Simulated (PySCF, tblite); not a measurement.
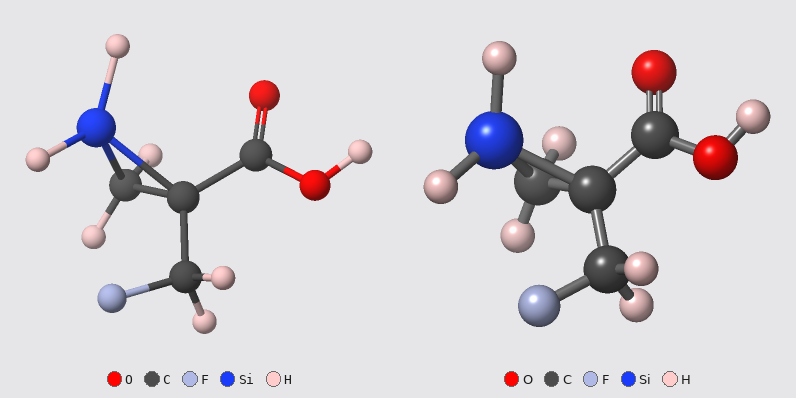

The same structure drawn twice, from different directions.

Computed geometry: GFN2-xTB optimisation. A GFN2-xTB frequency run at this geometry shows a minimum.

Describe the molecule.

Formula C4H7FO2Si. As SMILES it reads `O=C(O)[C@]1(CF)C[SiH2]1`. Independent rings (smallest set): 1 of 3 members. Among its groups: carboxylic acid, C–F bond, Si–H bond. The point group is C1. Coordination, clear cases only: 1 C trigonal planar; 1 O bent; 1 C tetrahedral.

The parts below concern this one geometry. Atoms keep their numbers from picture to picture.

## NMR shielding

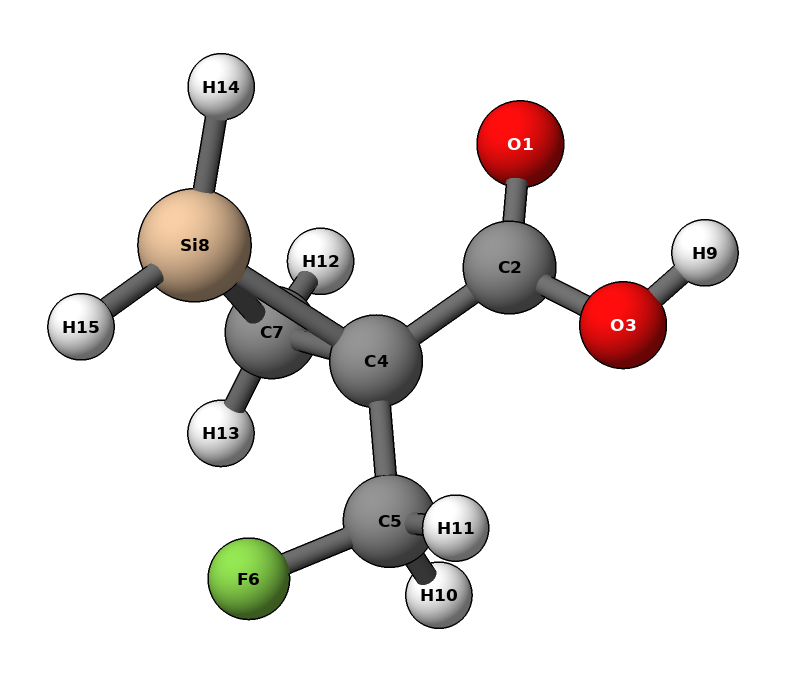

A GFN2-xTB frequency run at this geometry shows a minimum. Level of theory: GIAO PBE0/pcSseg-1 NMR shielding, non-relativistic, gas phase (PySCF 2.14.0). Principal shieldings σ11 ≤ σ22 ≤ σ33, span Ω = σ33 − σ11, skew κ = 3(σiso − σ22)/Ω.

Give the shielding tensors of the F atoms.

| atom | σ11 | σ22 | σ33 | σiso | Ω | κ |
| --- | --- | --- | --- | --- | --- | --- |
| F6 | 365.1 | 424.2 | 473.0 | 420.8 | 107.8 | −0.09 |

Shieldings and span in ppm.

## Ring current

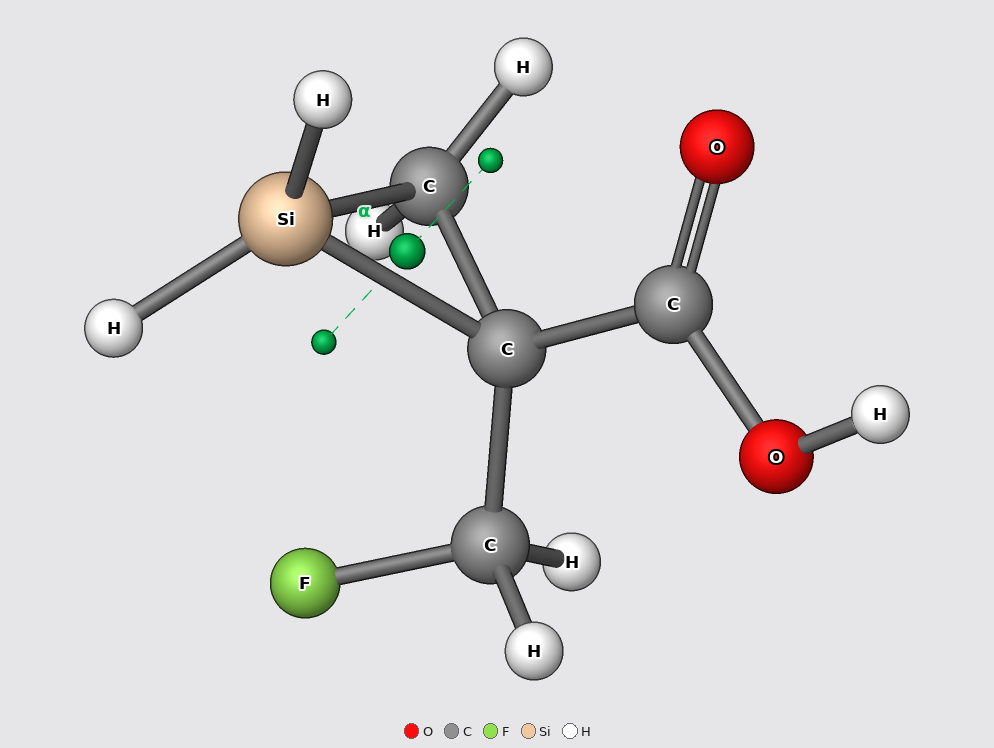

The small points mark where nucleus-independent chemical shifts (NICS) were computed: at the centre of each lettered ring and 1 Å above and below it. A GFN2-xTB frequency run at this geometry shows a minimum. Properties computed with GIAO PBE0/pcSseg-1 NMR shielding, non-relativistic, gas phase (PySCF 2.14.0).

Give NICS(0), NICS(1) and the out-of-plane component NICS(1)zz for each ring (means of the two sides).

| ring | members | NICS(0) | NICS(1) | NICS(1)zz |
| --- | --- | --- | --- | --- |
| α | C2Si | −30.3 | −8.1 | −19.5 |

Values in ppm.

## Electronic properties

A GFN2-xTB frequency run at this geometry shows a minimum. Level of theory: PBE0/pcSseg-1, gas phase (PySCF 2.14.0).

Predict the main results.

- dipole moment: 0.59 D
- HOMO energy (Kohn–Sham orbital): −7.33 eV
- LUMO energy (Kohn–Sham orbital): −0.67 eV
- HOMO–LUMO gap: 6.66 eV

The geometry is semi-empirical. Around Si such bond lengths and angles can be off by a tenth of an ångström or more and by several degrees, and values that hang on the shape move with them.

Wall-clock times with 15 atoms in the input: PBE0/pcSseg-1 NMR shielding in PySCF, 48 s, on one thread of Arm Neoverse N1. The hosts were shared with other jobs, which can slow a run.
